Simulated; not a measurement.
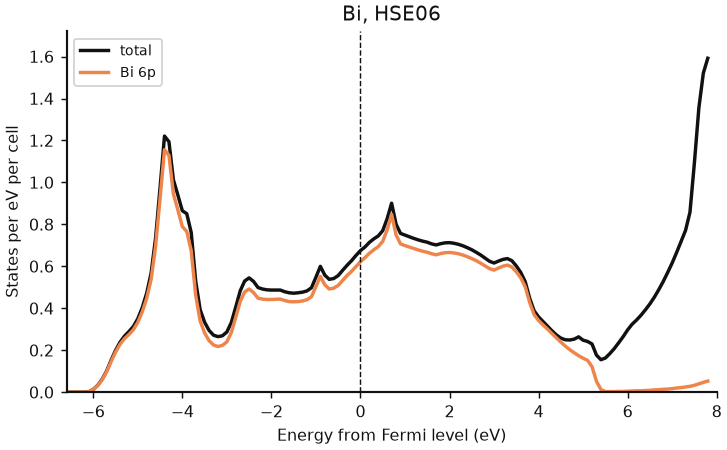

The picture comes from a calculation with the program.

Density of states. Energies are counted from the Fermi level. The partial curves are projected on Löwdin-orthogonalised atomic shells; they sum to less than the total at higher energies, where shells without a projector contribute.

Input of the run:

```
crystal:
  lattice:
    - [0.0, 2.4904530053, 2.4904530053]
    - [2.4904530053, 0.0, 2.4904530053]
    - [2.4904530053, 2.4904530053, 0.0]
  atoms:
    - { symbol: Bi, position: [0.0, 0.0, 0.0] }
basis:
  ecutwfc: 600
  ecutrho_ratio: 5
kpoints:
  mp_grid: { grid: [8, 8, 8] }
  band_path:
    path:
      - [[0.0, 0.0, 0.0], [0.5, 0.0, 0.5], [0.625, 0.25, 0.625]]
      - [[0.375, 0.375, 0.75], [0.0, 0.0, 0.0], [0.5, 0.5, 0.5], [0.5, 0.25, 0.75], [0.5, 0.0, 0.5]]
    npoints: 4
hamiltonian:
  xc: hse06
scf:
  occupations: { method: gaussian, width: 0.05 }
  n_extra_bands: 7
output:
  forces: true
  stress: true
  eigenvalues: true
  populations: true
  dos: { projected: true, de: 0.02 }
  bader: false
```

### What is the density of states at the Fermi level?

It is a metal. The density of states at the Fermi level is about 0.67 per eV and cell (mean within 0.25 eV).

### What carries the states at the Fermi level?

By projected weight, the states within 0.3 eV of the Fermi level are Bi 6p almost alone.

Spin-orbit coupling is left out, which matters for Bi.

The HSE06 single point behind this took 2.6 min (wall time) on 4 threads (processor not recorded). The program was a development build.
